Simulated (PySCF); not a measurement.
## Electronic structure of C2H7NSSi (SMILES CS/C=N/[SiH3]) in real space

```xyz
12

C     2.1412    0.5633   -0.3197
S     1.9297   -0.9695    0.6229
C     0.1924   -1.0225    0.7069
N    -0.5162   -0.1343    0.1855
Si   -2.2073    0.1529    0.0615
H     1.6458    0.4494   -1.2787
H     1.6866    1.3757    0.2384
H     3.2065    0.7225   -0.4456
H    -0.1416   -1.9042    1.2570
H    -2.2478    1.3997   -0.6978
H    -2.8734   -0.9376   -0.6535
H    -2.8145    0.3040    1.3854
```

Geometry: GFN2-xTB.

The calculation used CAM-B3LYP/def2-SVPD, SCF density, gas phase in PySCF.

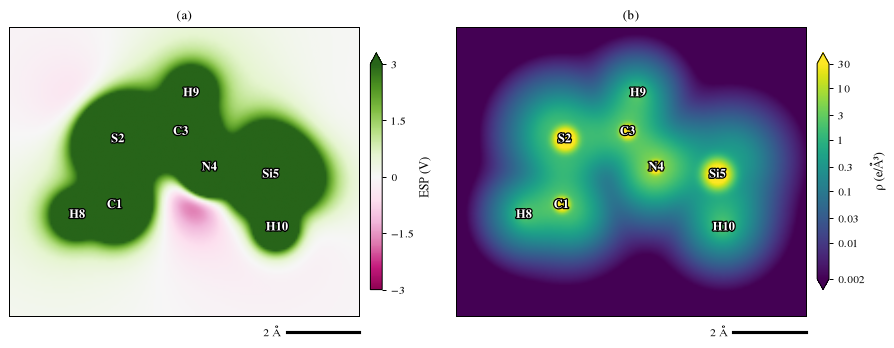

Figure 1. (a) electrostatic potential; (b) electron density on the plane of atoms N4, Si5 and H10.

Question: Describe what can be read from this map.

Answer:
- Atoms in the plane: C, S, N, Si and H.
- C–N (1.25 Å): ρ at the midpoint is about 2.9 e/Å³.
- Si–N (1.72 Å): ρ at the midpoint is about 1.1 e/Å³.
- C–S (1.74 Å): the density is about 1.4 e/Å³ at the midpoint.
- C–H (1.08 Å): ρ at the midpoint is about 2 e/Å³.
- C–S (1.81 Å): ρ at the midpoint is about 1.3 e/Å³.
- In this plane, outside the dense part of the molecule, the potential is most negative (−1.7 V) near N4.

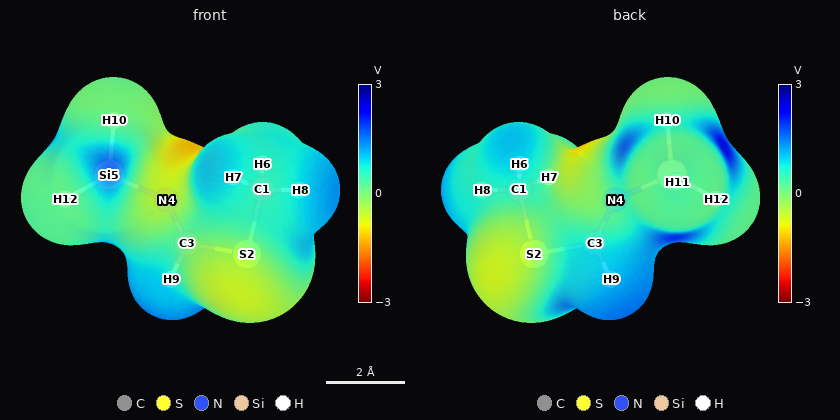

Figure 2. The molecular electrostatic potential painted on the density surface at 0.004 e/bohr³, seen from the front and from behind; the colour scale runs from red (negative) to blue (positive).

Question: Which sites attract a positive test charge, and which a negative one?

Answer: A positive charge is drawn to the negative regions and a negative charge to the positive ones. The most negative region (about −1.2 V) lies over N4, the most positive (about +2.1 V) over Si5. N4 is a likely acceptor of a hydrogen bond.

Question: How polar is the molecule by this calculation?

Answer: Its dipole moment is 0.13 D.

The TDDFT CAM-B3LYP/def2-SVPD run behind this (12 atoms in its input) took 26 s of wall time on one thread of Arm Neoverse V1, with a peak memory of 0.73 GiB. The host was shared with other jobs.
